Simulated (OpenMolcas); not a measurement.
# FNO-MP2/cc-pCVTZ (RICD fitting, virtual fraction 0.8) run of NaCl (SMILES [Na][Cl])

What is the energy change on altering one bond length of NaCl at FNO-MP2/cc-pCVTZ (RICD fitting, virtual fraction 0.8)? 

Program for the calculation: OpenMolcas 26.06.

## 1. The system as given

NaCl has 2 atoms, charge 0, and is taken as a singlet. As SMILES, `[Na][Cl]`. The shape is that of a PBE0-D4/def2-TZVP optimisation.

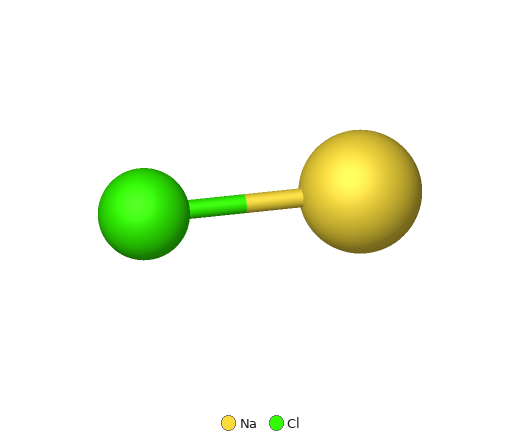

Viewed from a chosen angle; sodium yellow, chlorine green.

## 2. The energy at FNO-MP2/cc-pCVTZ (RICD fitting, virtual fraction 0.8)

The input, job.inp:

```
* ClNa FNO-MP2

&GATEWAY
  BasLib=$CurrDir
  Coord
  2
  bohr
  Na    -1.87007297     0.57466571    -0.97698841
  Cl     1.92581989    -0.68823825     0.98454731
  Basis=cc-pCVTZ
  Group=NoSym
  RICD

&SEWARD

&SCF
  PrOrbitals=0

&MBPT2
  FNOMP2=0.8
  DoMP2
  Frozen=6
```

The basis set cc-pCVTZ is read from a file made from the Basis Set Exchange's data (not shown).

On the command line:

```
$ export MOLCAS_MEM=1860
$ pymolcas job.inp > job.log
```

The log of the run:

```text
--- Start Module: gateway ---
[...]
--- Stop Module: gateway /rc=_RC_ALL_IS_WELL_ ---
[...]
      Basis functions          118
[...]
--- Start Module: scf ---
[...]
       Convergence after   9 Iterations
[...]
::    Total SCF energy                               -621.4544743332
[...]
      Total spin, S                                     0.0000000000
[...]
      Total electronic charge=   28.000000
      Total            charge=   -0.000000
[...]
      Dipole Moment (debye):
      Origin of the operator (angstrom)=    0.2223   -0.0991    0.1093
                   X= -7.7913E+00               Y=  2.5922E+00               Z= -4.0262E+00           Total=  9.1452E+00
      Quadrupole Moment (debye*angstrom):
[...]
--- Stop Module: scf /rc=_RC_ALL_IS_WELL_ ---
[...]
--- Start Module: mbpt2 ---
[...]
WARNING!
Default frozen orbitals as non valence orbitals is overwritten by user input.
Default values:   7
[...]
       Reference weight ( Cref**2 )         =        0.90889
::    Total MBPT2 energy                             -621.9220657087
[...]
--- Stop Module: mbpt2 /rc=_RC_ALL_IS_WELL_ ---
[...]
```

Wall time 6.6 s (1 thread of Arm Neoverse V1, shared host); peak memory 0.092 GiB.

## 3. The distorted shape

The input, job.input:

```
* ClNa FNO-MP2
>>> EXPORT MOLCAS_PRINT=2

&GATEWAY
  BASLIB=$CurrDir
  COORD
  2
  bohr
  Na    -2.81908398     0.89040493    -1.46739123
  Cl     1.92581989    -0.68823825     0.98454731
  BASIS=cc-pCVTZ
  GROUP=NoSym
  RICD

&SEWARD

&SCF
  PRORBITALS=0

&MBPT2
  FNOMP2=0.8
  DOMP2
  FROZEN=6
```

The basis set cc-pCVTZ is read from a file made from the Basis Set Exchange's data (not shown).

On the command line:

```
$ export MOLCAS_MEM=1860
$ pymolcas job.input > job.log
```

The log of the run:

```text
--- Start Module: gateway ---
[...]
--- Stop Module: gateway /rc=_RC_ALL_IS_WELL_ ---
[...]
      Basis functions          118
[...]
--- Start Module: scf ---
[...]
       Convergence after   9 Iterations
[...]
::    Total SCF energy                               -621.4346520326
[...]
      Total spin, S                                     0.0000000000
[...]
      Total electronic charge=   28.000000
      Total            charge=   -0.000000
[...]
      Dipole Moment (debye):
      Origin of the operator (angstrom)=    0.0231   -0.0328    0.0063
                   X= -1.0097E+01               Y=  3.3594E+00               Z= -5.2177E+00           Total=  1.1852E+01
      Quadrupole Moment (debye*angstrom):
[...]
--- Stop Module: scf /rc=_RC_ALL_IS_WELL_ ---
[...]
--- Start Module: mbpt2 ---
[...]
WARNING!
Default frozen orbitals as non valence orbitals is overwritten by user input.
Default values:   7
[...]
       Reference weight ( Cref**2 )         =        0.90810
::    Total MBPT2 energy                             -621.9008825981
[...]
--- Stop Module: mbpt2 /rc=_RC_ALL_IS_WELL_ ---
[...]
```

It took 6.6 s on 1 thread of Arm Neoverse V1, shared host; peak memory 0.092 GiB.

## 4. Results

Level: FNO-MP2/cc-pCVTZ (RICD fitting, virtual fraction 0.8), 6 core orbitals frozen.

```
                                                           quantity          value
                                          first shape: total energy  -621.92207 Eh
                    first shape: dipole moment (mean-field density)         9.15 D
                   first shape: HOMO energy (Hartree–Fock orbitals)       -9.59 eV
                   first shape: LUMO energy (Hartree–Fock orbitals)       -0.44 eV
                 first shape: HOMO–LUMO gap (Hartree–Fock orbitals)        9.15 eV
           first shape: correlation energy (6 core orbitals frozen)     -467.6 mEh
                                      distorted shape: total energy  -621.90088 Eh
                distorted shape: dipole moment (mean-field density)        11.85 D
               distorted shape: HOMO energy (Hartree–Fock orbitals)       -8.83 eV
               distorted shape: LUMO energy (Hartree–Fock orbitals)       -0.86 eV
             distorted shape: HOMO–LUMO gap (Hartree–Fock orbitals)        7.97 eV
       distorted shape: correlation energy (6 core orbitals frozen)     -466.2 mEh
energy change with the Na1–Cl2 bond stretched from 2.358 to 2.947 Å       0.576 eV
```

In words: With the Na1–Cl2 bond stretched from 2.358 to 2.947 Å the energy rises by 0.58 eV (55.6 kJ/mol). The first shape isn't relaxed at this level, so the change isn't measured from a minimum.
